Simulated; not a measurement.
# TlAgI₂: crystal structure

TlAgI₂ (space group R3̄m, No. 166); a = 4.422 Å and c = 23.176 Å. This is the relaxed structure, by PBEsol.

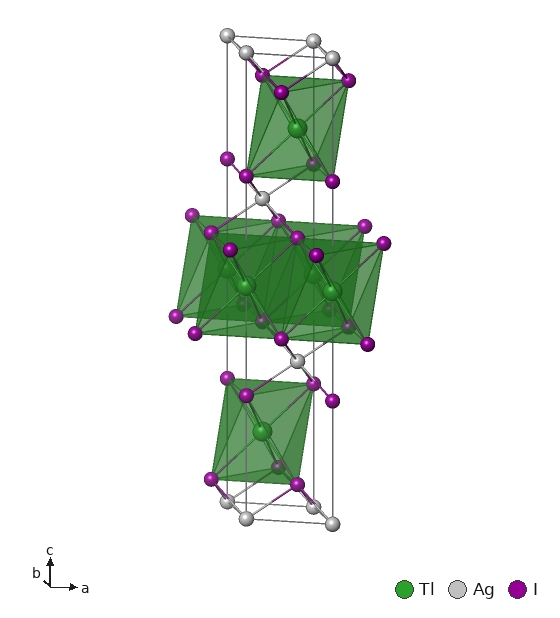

The Tl atoms sit inside the shaded polyhedra. Thin lines mark the conventional cell. Atoms beyond the cell are drawn where they complete the neighbours of those inside.

Around each Tl lie six I, at the corners of a distorted octahedron, 3.41 Å away. Around each Ag lie six I, at the corners of an octahedron, 3.01 Å away. The TlI₆ octahedra share edges with one another. The AgI₆ octahedra share edges with one another. Each I is bound to three Ag and three Tl. Taken together, the bonds run through the whole crystal in three dimensions.

The conventional cell holds 3 formula units in 392.5 Å³, which makes a density of 7.18 g/cm³. This arrangement was built for the calculation; it isn't taken from a measured crystal.

Run time: 7.7 s on 2 threads of AMD EPYC 9R45 (Zen 5), shared host (cell relaxation, PBEsol, TlAgI2, 4 atoms, k-mesh 9×9×9, cutoff 420 eV).
